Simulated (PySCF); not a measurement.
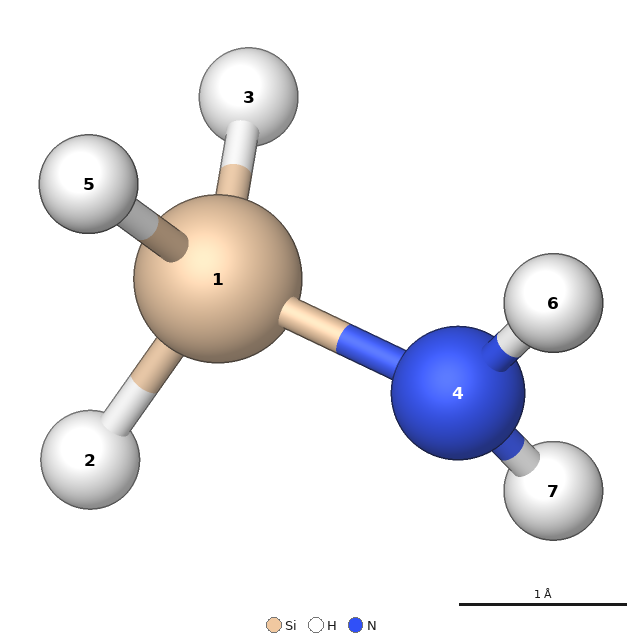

Orthographic view with a scale bar. Computed geometry: PBE0-D4/def2-TZVP optimisation. No frequency run is at hand to confirm it as a minimum.

Reconstruct the coordinates (Å) as seen: x to the right, y up, z towards the viewer, origin at the mean of the atomic positions.

```xyz
7
H5NSi
Si  -0.59   0.22  -0.20
H   -1.35  -0.87  -0.87
H   -0.40   1.31  -1.21
N    0.85  -0.47   0.44
H   -1.36   0.79   0.93
H    1.43   0.07   1.06
H    1.43  -1.05  -0.15
```

The PBE0-D4/def2-TZVP relaxation behind this (7 atoms in its input) took 12 s of wall time on 4 threads of Arm Neoverse V1. The host was shared with other jobs.
